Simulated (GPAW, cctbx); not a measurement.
# Convergence of structure factors with the k-point mesh: Al₂Pt

Al₂Pt in the cubic space group Fm3̄m; a = 5.948 Å. Three structure factors of the conventional cell, by PBE in GPAW, with meshes from 2 × 2 × 2 to 7 × 7 × 7 at a cutoff of 450 eV. The cell and the atoms were relaxed with PBE first.

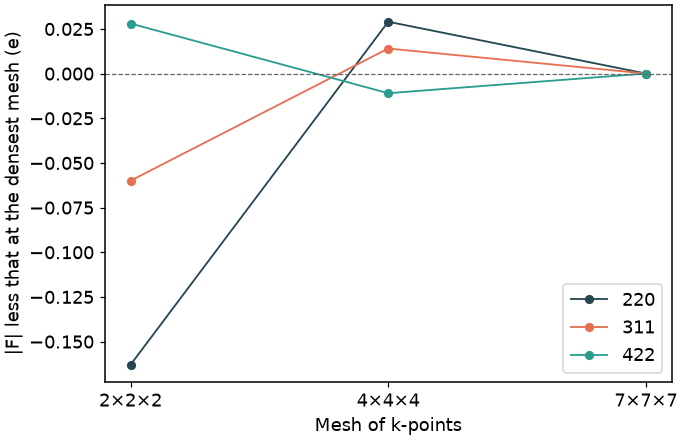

At 2 × 2 × 2 the worst of the three is off by 0.163 e from the last run. From 4 × 4 × 4 on, all three stay within 0.05 e of it. Bonding changes these structure factors by 1.46, 0.96 and 0.34 e.

Values given without a source come from calculations.

Measured cost of the runs behind these results (Al2Pt), all on 1 thread of Intel Xeon at 2.80GHz (Skylake/Cascade Lake), shared host:

| program | run | level | atoms | k-mesh | cutoff | runs | wall time |
| --- | --- | --- | --- | --- | --- | --- | --- |
| GPAW | SCF and density | PBE | 3 | 7×7×7 | 450 eV | 1 | 28 s |
| cctbx | structure factors | – | – | – | – | 3 | 0.51 to 1 s each |
| GPAW | SCF and density | PBE | 3 | 2×2×2 | 450 eV | 1 | 14 s |
| GPAW | SCF and density | PBE | 3 | 4×4×4 | 450 eV | 1 | 18 s |

Each time is that of one step. Some steps read the files of earlier runs, which need not all be listed here.
